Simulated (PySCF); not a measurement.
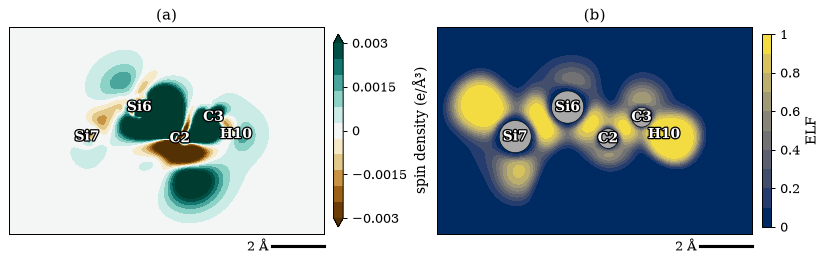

*C₄H₁₂FSi₂ (doublet). (a) spin density (α minus β); (b) electron localisation function on the plane of atoms C2, C3 and H10. Grey discs cover the atomic cores in the ELF map.*

Geometry: GFN2-xTB.

Method: UKS B3LYP, pcH-1 on C F H Si, non-relativistic, mean-field spin-orbit, GIAO (PySCF).

Input file:

```
{"job": {"kind": "epr", "basis": "pcH-1"}, "charge": 0, "multiplicity": 2}
C     -0.349116    -0.829356    -1.395171
C     -0.768362    -0.076962    -0.226187
C     -2.105436    -0.538614     0.341842
C     -0.823595     1.423496    -0.479206
F      0.406427     1.920740    -0.847861
Si     0.666743    -0.452541     1.067044
Si     2.753940     0.111919     0.265863
H      0.286364    -0.381504    -2.133547
H     -0.634400    -1.855334    -1.516474
H     -2.913395    -0.306060    -0.352464
H     -2.093492    -1.613043     0.501032
H     -2.317743    -0.052507     1.291861
H     -1.513868     1.668080    -1.295748
H     -1.118278     1.965643     0.425628
H      0.272126     0.238768     2.314381
H      0.457372    -1.877556     1.362716
H      3.753166    -0.713394     0.956996
H      3.106281     1.505041     0.538508
H      2.925464    -0.127565    -1.167452
```

Launched as:

```sh
OMP_NUM_THREADS=1 python probes_run.py task.json out
```

What does the map show?

Answer.
- The section cuts through C, Si and H sites.
- C–Si (1.97 Å): the ELF peaks at about 0.95 between the atoms (localised, covalent bonding).
- Si–Si (2.31 Å): the ELF peaks at about 1 between the atoms (a shared electron pair).
- C–H (1.09 Å): the ELF climbs to about 1 towards the hydrogen, as it does in any bond to H: an ordinary covalent bond to hydrogen.
- C–C (1.52 Å): the ELF peaks at about 0.95 between the atoms, as expected for a shared electron pair.
- The unpaired spin (1 electron) lies mostly on C1 (about 0.7) and Si6 (about 0.1), in electrons by Hirshfeld's partition.

Time and hardware: the PySCF run behind this (19 atoms in its input) took 1.8 min of wall time on one thread of Arm Neoverse V1, with a peak memory of 1 GiB. The host was shared, so the time is rough.
